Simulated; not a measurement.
**F$_{2}$H$_{2}$Si$_{2}$: density, localisation and related maps**

Input file:

```
crystal:
  periodic: [false, false, false]
  atoms:
    - { symbol: F, position_ang: [1.4845, -1.20131, -1.24908] }
    - { symbol: Si, position_ang: [0.3733, -0.99194, -0.09657] }
    - { symbol: F, position_ang: [-0.68063, -2.05172, -0.70828] }
    - { symbol: Si, position_ang: [-0.41094, 1.07863, 0.04857] }
    - { symbol: H, position_ang: [0.23251, 1.95202, -0.95304] }
    - { symbol: H, position_ang: [-1.81727, 1.13953, -0.39736] }
basis:
  gaussian: { orbitals: def2-SVP }
hamiltonian:
  xc: blyp
  dispersion: d4
relax:
  f_tol: 0.015
  max_steps: 40
output:
  orbitals: {}
```

Launched as:

```sh
dft run input.yaml --threads 1 --pin off --max-ram 2048MiB --backend cpu --events-out ev --progress --plain --runs-dir out
```

The fields are those of the relaxed geometry.

Theory: RKS BLYP-D4/def2-SVP.

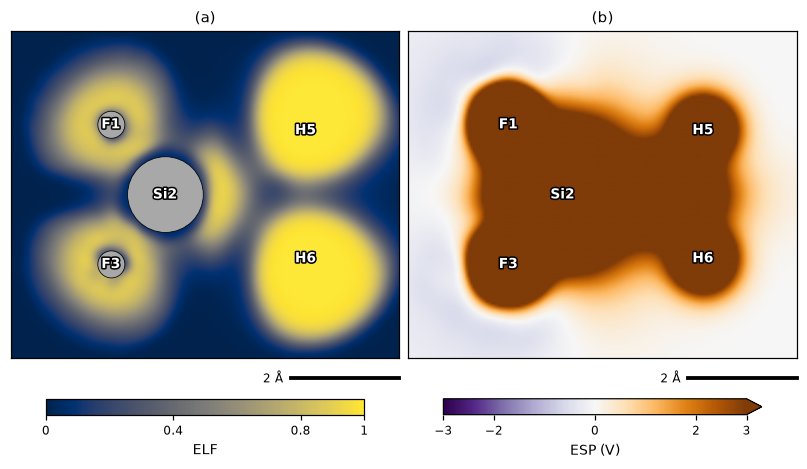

Figure 1. (a) electron localisation function; (b) molecular electrostatic potential on the plane of atoms F1, Si2 and F3. Grey discs cover the atomic cores in the ELF map.

Question: What does the map show?

Answer:
- Atoms in the plane: F, Si and H.
- Si–F (1.63 Å): the ELF peaks at about 0.85 in the valence shell of F, 0.6 Å from its nucleus, and is about 0.45 at the midpoint.
- The ELF also peaks beside F3 and F1, away from the bonds: lone-pair regions.
- In this plane, outside the dense part of the molecule, the potential is most negative (−0.6 V) near F1 and F3.

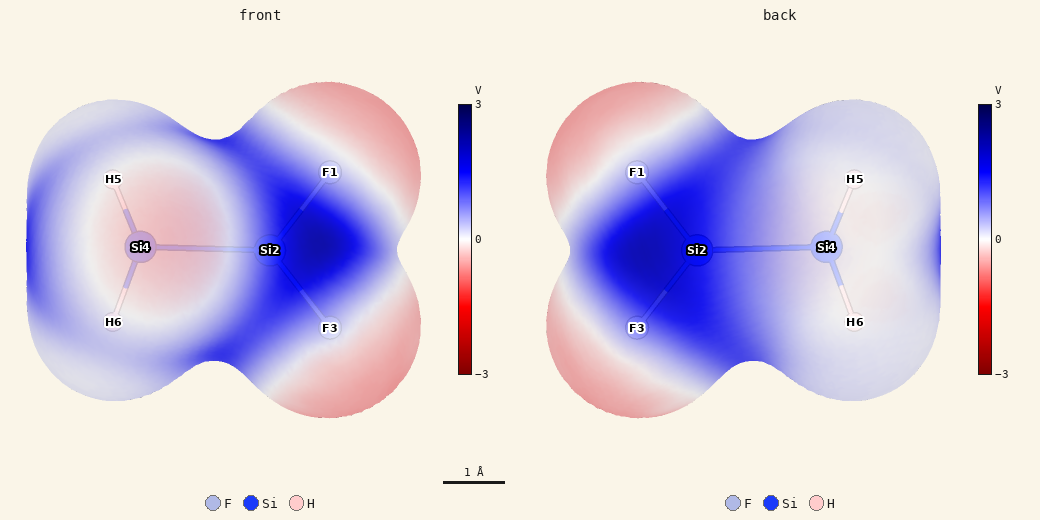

Figure 2. The molecular electrostatic potential painted on the density surface at 0.002 e/bohr³, seen from the front and from behind; the colour scale runs from red (negative) to blue (positive).

Question: Describe the electrostatic potential map.

Answer: The most negative region (about −0.5 V) lies over F1 and F3, the most positive (about +2.0 V) over Si2.

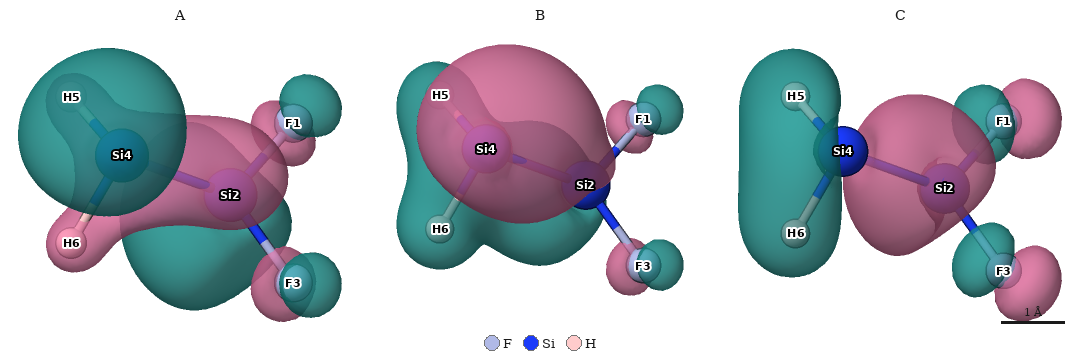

Figure 3. Three frontier orbitals at ±0.1 Å⁻³ᐟ² (teal and pink are the two phases), in no order.

Question: Order the three orbitals by energy and name them.

Answer: C is the HOMO−1 (−8.29 eV). It lies mainly on Si2 (about 30 %), Si4 (about 30 %), F1 (about 10 %), F3 (about 10 %), H5 (about 10 %) and H6 (about 10 %). B is the HOMO (−5.73 eV). It lies mainly on Si4 (about 60 %) and Si2 (about 25 %). A is the LUMO (−3.24 eV). It lies mainly on Si2 (about 50 %), Si4 (about 35 %), F1 (about 5 %) and F3 (about 5 %).

Question: What is the HOMO–LUMO gap?

Answer: 2.49 eV between the orbital energies.

The BLYP-D4/def2-SVP relaxation behind this (6 atoms in its input) took 16 s on one thread of Intel Xeon Platinum 8488C (Sapphire Rapids), with a peak memory of 0.15 GiB. The host was shared with other jobs. The program was a development build.
